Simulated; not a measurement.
# Bands of MoSi₂As₄ bilayer along high-symmetry lines

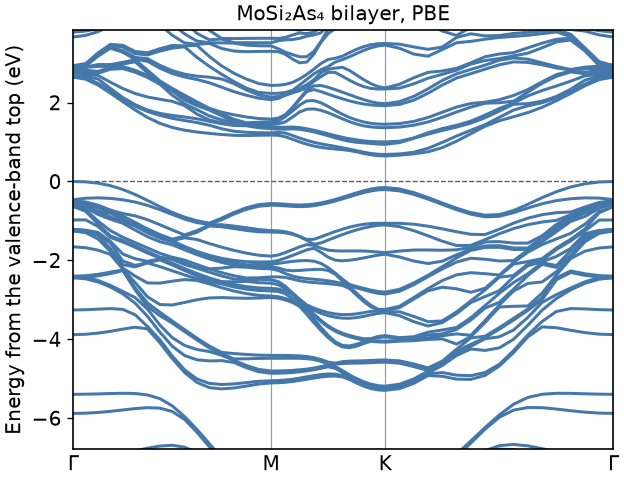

MoSi₂As₄ bilayer, a = 3.558 Å in the plane. The plot shows bands computed with PBE (a plane-wave cutoff of 420 eV and 18 × 18 × 1 k-points). Zero is the top of the valence band.

On the lines shown, the highest filled state is at Γ, the lowest empty one at K. That makes an indirect gap of 0.65 eV. Vertical transitions start at 0.80 eV, at K. PBE as a rule gives too small a gap, so the measured one is probably larger. Spin–orbit coupling isn't included.

| point | highest filled (eV) | lowest empty (eV) | difference (eV) |
| --- | --- | --- | --- |
| Γ | 0.00 | 2.65 | 2.65 |
| M | −0.56 | 1.18 | 1.74 |
| K | −0.15 | 0.65 | 0.80 |

Run time: 2 min on 4 threads of Intel Xeon Platinum 8375C at 2.90GHz (Ice Lake), shared host (SCF, bands and DOS, PBE-D3(BJ), Si2MoAs4, 14 atoms, k-mesh 18×18×1, cutoff 420 eV).
